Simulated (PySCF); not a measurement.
| atom | x (Å) | y (Å) | z (Å) |
| --- | --- | --- | --- |
| C | 3.0519 | -0.1307 | -0.1675 |
| O | 1.8288 | 0.5690 | -0.3351 |
| C | 0.7203 | -0.1135 | -0.0594 |
| O | 0.7009 | -1.2626 | 0.3148 |
| C | -0.4884 | 0.7050 | -0.2654 |
| N | -0.4251 | 1.9833 | -0.6851 |
| N | -1.5229 | 2.5574 | -0.8157 |
| S | -2.8260 | 1.5826 | -0.4309 |
| C | -1.7928 | 0.2696 | -0.0563 |
| C | -2.2594 | -1.0551 | 0.3995 |
| H | 3.0830 | -1.0056 | -0.8208 |
| H | 3.1621 | -0.4624 | 0.8675 |
| H | 3.8384 | 0.5717 | -0.4305 |
| H | -1.8209 | -1.2874 | 1.3696 |
| H | -1.9146 | -1.8256 | -0.2898 |
| H | -3.3431 | -1.0868 | 0.4707 |

Geometry: GFN2-xTB.

Computed with PBE0/pcSseg-1, SCF density, gas phase, non-relativistic (PySCF 2.14.0).

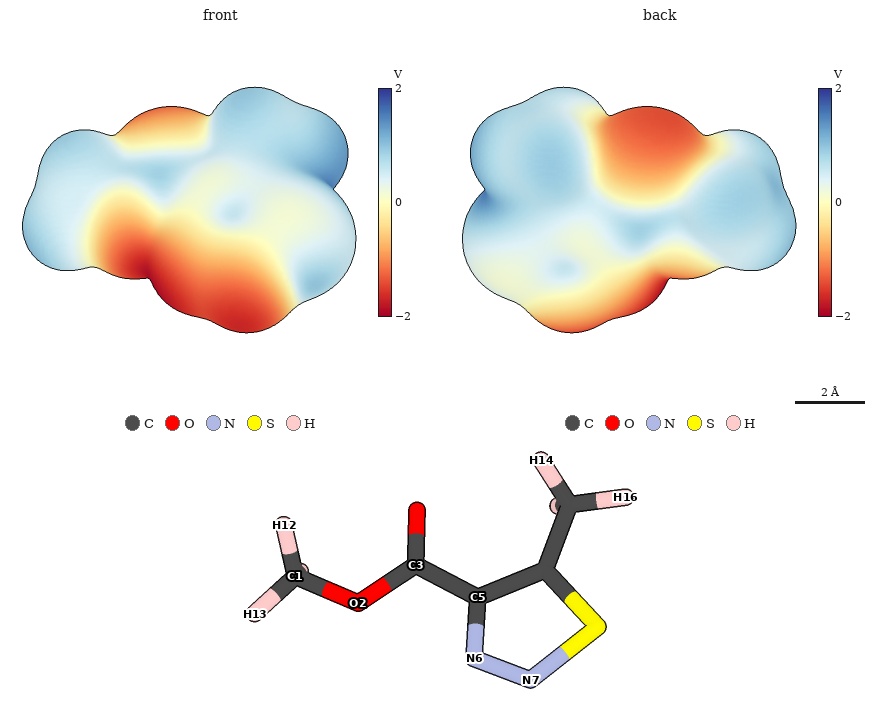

C$_{5}$H$_{6}$N$_{2}$O$_{2}$S. The electrostatic potential painted on the density surface at 0.002 e/bohr³, seen from the front and from behind; the colour scale runs from red (negative) to blue (positive). The bare structure is drawn below in the same view.

**Which sites attract a positive test charge, and which a negative one?**

A positive charge is drawn to the negative regions and a negative charge to the positive ones. The most negative region (about −1.9 V) lies over N6, the most positive (about +1.4 V) over S8 and H16. N6 is a likely acceptor of a hydrogen bond.

Time and hardware: the PBE0/pcSseg-1 NMR shielding run behind this (16 atoms in its input) needed 42 s of wall time on one thread of Arm Neoverse V1, with a peak memory of 0.92 GiB. The host was shared with other jobs, which can slow a run.
